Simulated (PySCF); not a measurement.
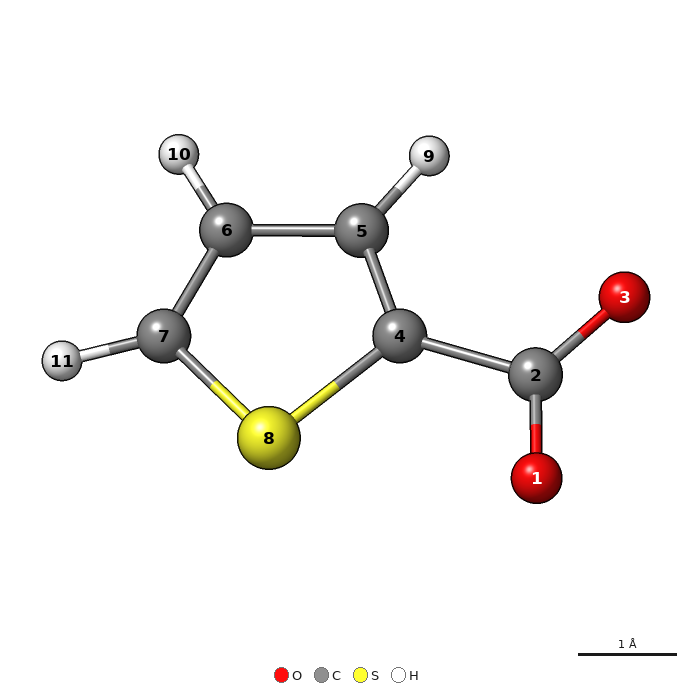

State: charge −1, singlet. Geometry: an end point of a reaction path computed with GFN2-xTB.

Which atoms are bonded, and how long are the bonds?

| bond | length (Å) | order |
| --- | --- | --- |
| O1–C2 | 1.237 | delocalised |
| C2–O3 | 1.237 | delocalised |
| C2–C4 | 1.545 | single |
| C4–C5 | 1.361 | aromatic |
| C4–S8 | 1.729 | aromatic |
| C5–C6 | 1.414 | aromatic |
| C5–H9 | 1.076 | single |
| C6–C7 | 1.358 | aromatic |
| C6–H10 | 1.080 | single |
| C7–S8 | 1.727 | aromatic |
| C7–H11 | 1.074 | single |

Run time: the PBE0/pcSseg-1 NMR shielding run behind this (11 atoms in its input) took 12 s (wall time) on one thread of Arm Neoverse V2, with a peak memory of 0.82 GiB. The host was shared, so the time is rough.
